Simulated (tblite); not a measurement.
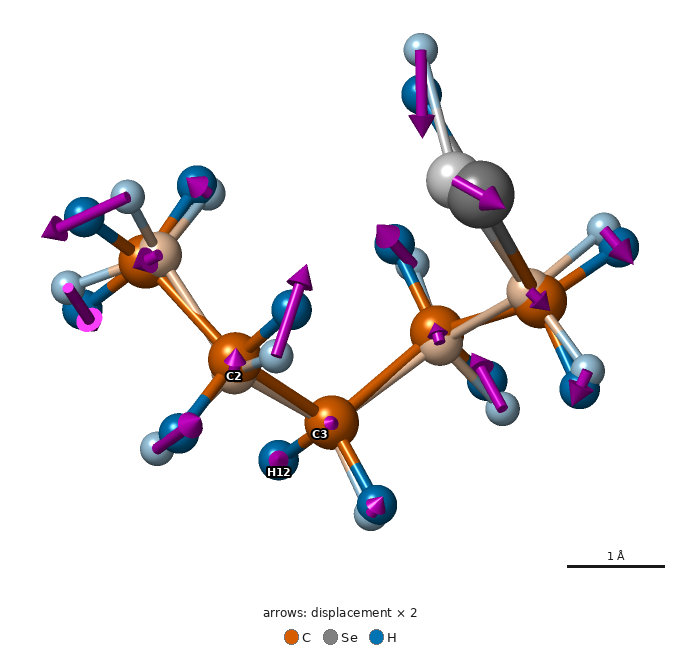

A relaxation of C₅H₁₂Se (charge +1, multiplicity 2). The starting structure is drawn faded, the final one solid; purple arrows show the displacements, magnified 2 times. The two geometries are superimposed by the best rigid fit.

The picture is a ball-and-stick view, seen from a free direction.

Method: GFN2-xTB geometry optimisation, gas phase (tblite 0.8.0). 

Q: Which element moves most?

A: Hydrogen: up to 0.57 Å, against 0.33 Å for selenium.

Q: What happened in the run?

A: Over 84 geometry steps the energy falls by 73.1 kJ/mol. An H atom moves most after the best rigid fit: 0.57 Å. Largest moves by element: H 0.57 Å, Se 0.33 Å, C 0.20 Å. Some distances before and after: H–Se 2.594 → 2.305 Å, H–Se 1.537 → 1.460 Å, C–H 1.141 → 1.092 Å, C–C 1.469 → 1.518 Å. Among the angles between lasting bonds that change: C–Se–H 109.0° → 95.4°, C–C–H 103.7° → 109.9°, Se–C–H 112.0° → 105.9°. Among other motions, groups turn about C–C by about 30°, C–Se by about 25°.

Run time: the GFN2-xTB geometry optimisation behind this (18 atoms in its input) took 0.78 s (wall time) on one thread of Arm Neoverse N1, with a peak memory of 0.18 GiB. The host was shared, so the time is rough.
